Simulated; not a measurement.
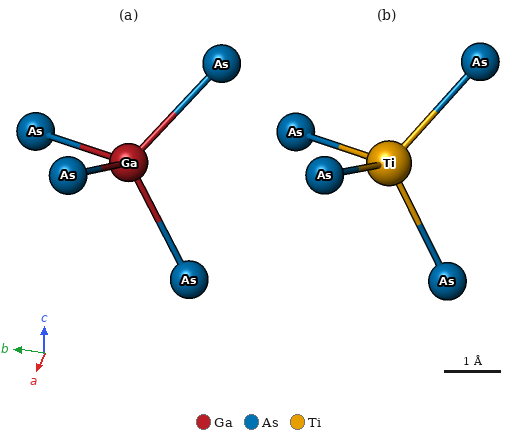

Left: perfect GaAs. Right: the same region with one point defect, after relaxing the atoms in a supercell of 128 sites. The picture is a ball-and-stick view of the atoms within 3.8 Å of one point, seen from a free direction.

All numbers below come from DFT, PBEsol, PAW, plane waves. (plane-wave cutoff 420 eV; k-point mesh 1 × 1 × 1; mesh shifted by (0.25, 0.25, 0.25); collinear spin) Fermi-Dirac smearing of 0.01 eV. A uniform background neutralises the charged cell. The axes drawn are those of the host's conventional cell.

What kind of defect was made?

Answer. A gallium atom is replaced by titanium.

The charge state of the cell is +1.

What does the relaxation do around it?

Answer. In the host the Ga atom has 4 As at 2.45 Å; the Ti atom ends with 4 As at 2.45 to 2.46 Å. Of the host's atoms, an arsenic atom moves furthest from its site, by 0.06 Å. The Ti atom itself moves 0.06 Å from where it was put. The cell ends without a net magnetic moment.

Limits of the set-up: the cell is charged, on a uniform background, and energies carry no finite-size correction.

Cost: the PBEsol relaxation behind this (128 atoms in its input) took 21 s of wall time on one NVIDIA GB200 GPU, with 8 threads of Arm Neoverse V2. The machine was shared, so the time is rough. The program was a development build.
